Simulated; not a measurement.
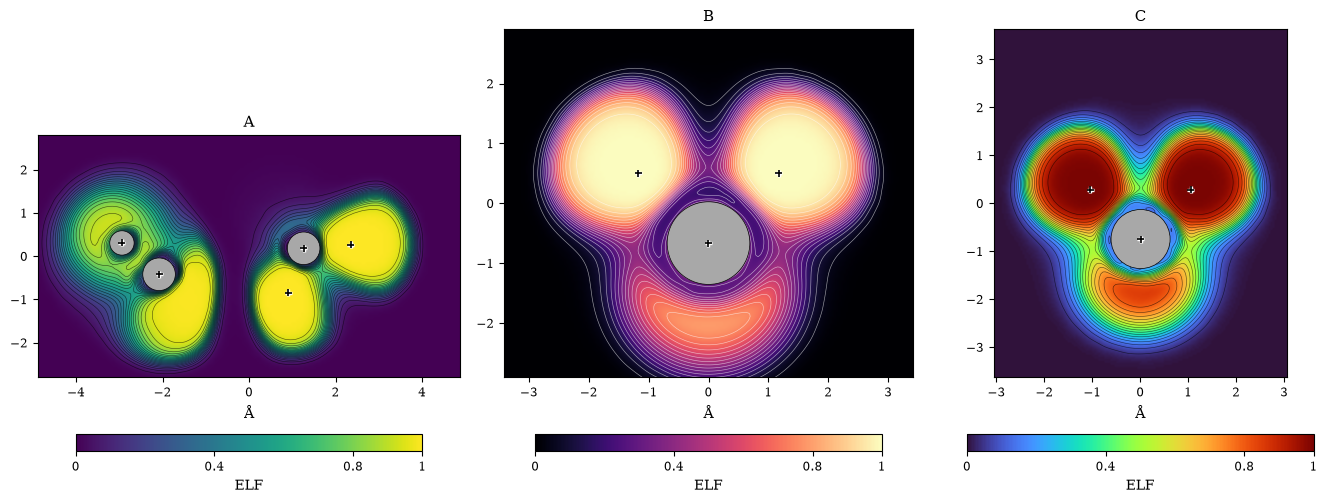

The ELF of 3 systems, each on a plane through atoms (crosses mark nuclei in the plane; grey discs cover the cores).

These are results of RKS PBE0-D4/def2-TZVPPD, not measurements.

System 1: HBr···H2Te (SMILES Br.[TeH2]), the plane of atoms H4, Te3 and H5. Geometry: PBE0-D4/def2-TZVP; core potentials replace the inner electrons of Te.

```xyz
5

Br   -0.0964    0.3006   -2.7627
H     0.0825   -0.0901   -1.3833
Te    0.3667   -0.7307    1.1886
H    -1.2095   -0.2984    1.4525
H     0.8567    0.8187    1.5049
```

System 2: H2Se···COS (SMILES [SeH2].O=C=S), the plane of atoms H2, Se1 and H3. Geometry: PBE0-D4/def2-TZVP.

```yaml
atoms:
  - { symbol: Se, position_ang: [0.1804, -0.5404, -1.9522] }
  - { symbol: H, position_ang: [-1.1399, 0.0829, -1.8134] }
  - { symbol: H, position_ang: [0.8400, 0.7612, -1.8027] }
  - { symbol: O, position_ang: [0.6615, -1.2265, 1.9183] }
  - { symbol: C, position_ang: [0.1052, -0.2206, 1.8579] }
  - { symbol: S, position_ang: [-0.6470, 1.1434, 1.7921] }
```

System 3: CO···CH2F2 (SMILES [C-]#[O+].FCF), the plane of atoms H6, C4 and H7. Geometry: PBE0-D4/def2-TZVP.

```xyz
7

C     0.3529    0.2926   -2.2593
O    -0.3143   -0.0919   -3.0765
F    -1.0935    0.5861    0.6884
C     0.0463   -0.0076    1.1099
F     0.0683   -1.2745    0.6369
H     0.8995    0.5365    0.6975
H     0.0411   -0.0411    2.2029
```

Match each panel to its system.

Panel A is system 3, CO···CH2F2: the plane holds C, O and H. C1···C4 (3.40 Å): the ELF dips to about 0 between them (a weak contact between the two molecules). Panel B is system 1, HBr···H2Te: the plane holds Te and H. Te–H (1.66 Å): the ELF climbs to about 1 towards the hydrogen, as it does in any bond to H. Panel C is system 2, H2Se···COS: the plane holds Se and H.

Timing: 3 timed runs behind this (PBE0-D4/def2-TZVPPD; inputs of 5 to 7 atoms) took 1.6 to 4.2 s of wall time each, on 4 threads of various Arm Neoverse and Intel Xeon processors. Launch command: `dft run in.yaml --threads 4 --pin off --events-out ev --progress --plain --max-ram 9574MiB`. The hosts were shared, so the times are rough. The program was a development build.
